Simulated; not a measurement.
FH7OSi3 (SMILES F[SiH]([SiH3])O[SiH3])

The calculation's input:

```
crystal:
  periodic: [false, false, false]
  atoms:
    - {symbol: F, position_ang: [-1.813173, -1.380895, -0.859270]}
    - {symbol: Si, position_ang: [-1.304676, -0.086598, -0.066625]}
    - {symbol: Si, position_ang: [-0.206363, 1.313935, -1.595433]}
    - {symbol: O, position_ang: [-0.304344, -0.562944, 1.119747]}
    - {symbol: Si, position_ang: [1.192923, -1.070905, 1.556502]}
    - {symbol: H, position_ang: [-2.498160, 0.519371, 0.569849]}
    - {symbol: H, position_ang: [0.315761, 2.511410, -0.882511]}
    - {symbol: H, position_ang: [-1.154327, 1.757352, -2.652078]}
    - {symbol: H, position_ang: [0.931864, 0.595933, -2.228889]}
    - {symbol: H, position_ang: [1.454749, -0.606302, 2.939391]}
    - {symbol: H, position_ang: [2.206503, -0.494024, 0.634116]}
    - {symbol: H, position_ang: [1.256142, -2.551630, 1.499201]}
basis:
  gaussian: {orbitals: def2-TZVPP}
hamiltonian: {xc: pbe0, dispersion: d4}
output: {orbitals: {seedname: orbitals}}
```

Launched as:

```sh
dft run in.yaml --threads 4 --pin off --events-out ev --progress --plain --max-ram 10444MiB
```

Geometry: PBE0-D4/def2-TZVP.

Computed with RKS PBE0-D4/def2-TZVPP.

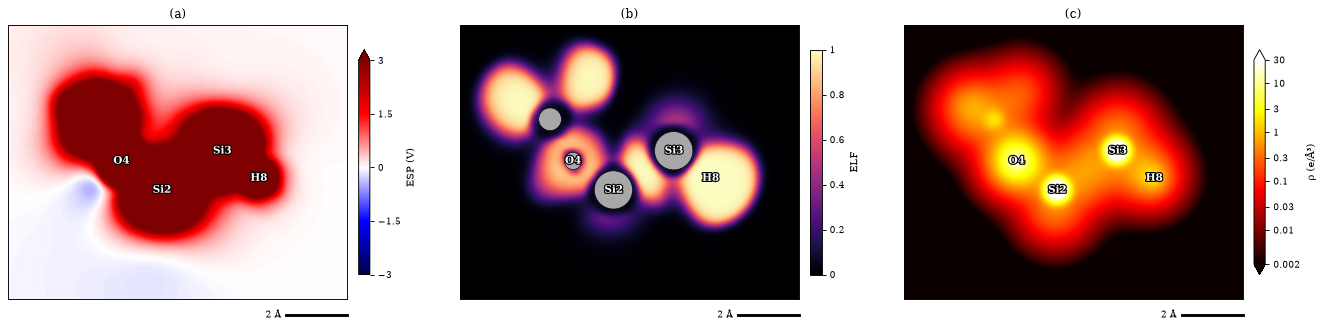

Figure 1. (a) molecular electrostatic potential; (b) electron localisation function; (c) total electron density on the plane of atoms Si2, Si3 and H8. Grey discs cover the atomic cores in the ELF map.

Question: What do the fields say about this system?

Answer:
- Atoms in the plane: Si, O and H.
- Si–O (1.62 Å): the density is about 1.2 e/Å³ at the midpoint; the ELF peaks at about 0.85 between the atoms; a polar covalent bond.
- Si–Si (2.35 Å): ρ is about 0.66 e/Å³ halfway; the ELF peaks at about 1 between the atoms: localised, covalent bonding.
- Si–H (1.49 Å): the density is about 0.79 e/Å³ at the midpoint; the ELF climbs to about 1 towards the hydrogen, as it does in any bond to H.
- The ELF also peaks beside O4, away from the bonds: lone-pair regions.
- In this plane, outside the dense part of the molecule, the potential is most negative (−0.4 V) near O4.

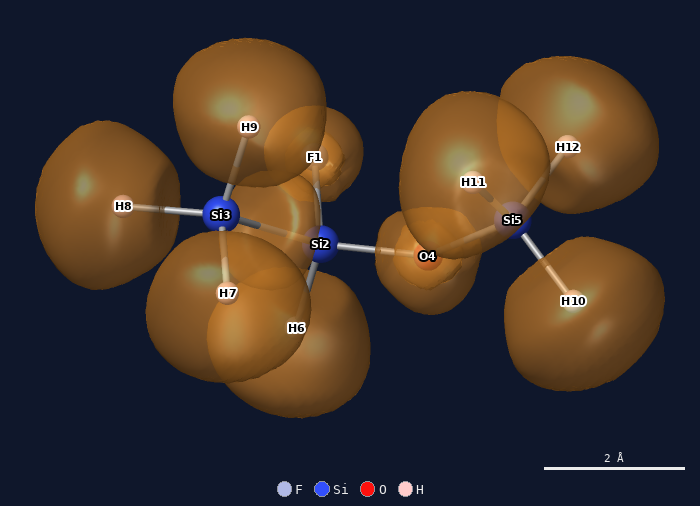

Figure 2. Isosurface of the electron localisation function at 0.8 (orange), seen from one side. Core shells and regions of very low density are left out.

Question: What do the ELF domains correspond to?

Answer: The ELF exceeds this value in one region between bonded Si–Si atoms (shared pairs), seven regions around hydrogen nuclei, one region wrapped around F (its lone pairs, merged into a ring or cap) and one region wrapped around O (its lone pairs, merged into a ring or cap). Along the contacts the grid gives the following. Si–F (1.60 Å): the ELF peaks at about 0.85 in the valence shell of F, 0.6 Å from its nucleus, and is about 0.50 at the midpoint.

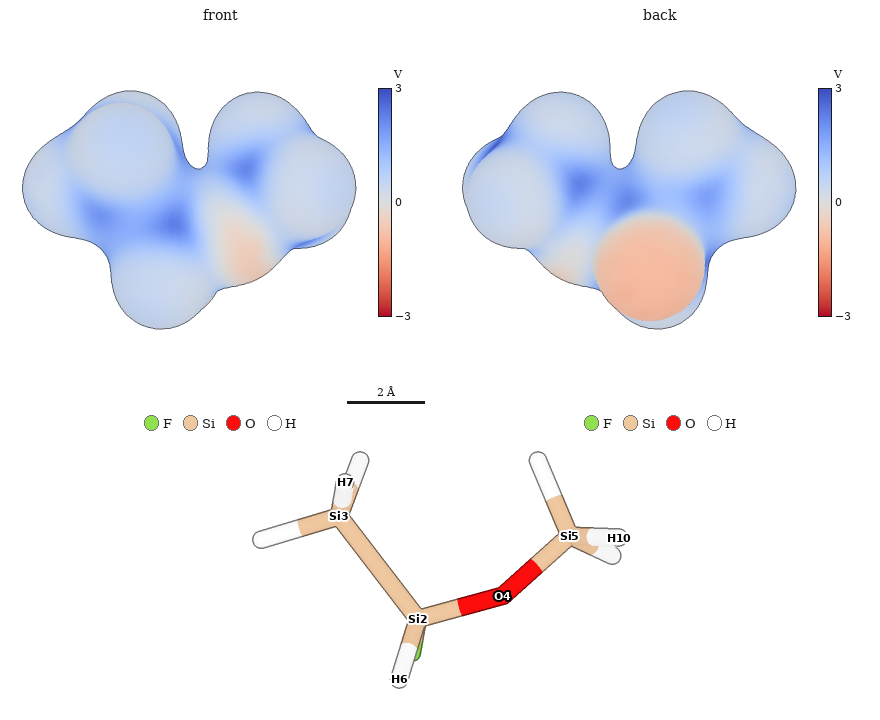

Figure 3. The molecular electrostatic potential painted on the density surface at 0.004 e/bohr³, seen from the front and from behind; the colour scale runs from red (negative) to blue (positive). The bare structure is drawn below in the same view.

Question: Describe the electrostatic potential map.

Answer: The most negative region (about −1.0 V, or −23 kcal/mol for a unit charge) lies over F1, the most positive (about +2.3 V, or +53 kcal/mol for a unit charge) over Si2 and Si5.

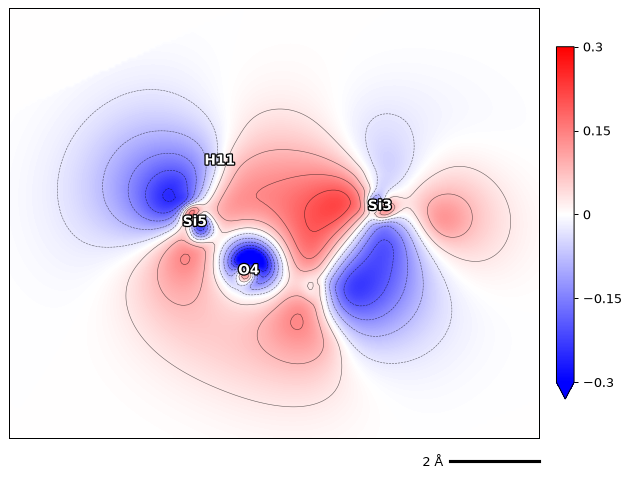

Figure 4. The LUMO on the plane of atoms O4, Si5 and H11 (values in Å⁻³ᐟ²; the overall sign is arbitrary).

Question: Describe this orbital and give its energy.

Answer: It lies mainly on Si5 (about 25 %), Si2 (about 25 %), Si3 (about 20 %) and O4 (about 5 %). Its energy is −0.45 eV.

Cost: a run of the PBE0-D4/def2-TZVPP single point behind this (12 atoms in its input) took 4.3 s of wall time on 4 threads of Arm Neoverse V1. The host was shared with other jobs. The program was a development build.
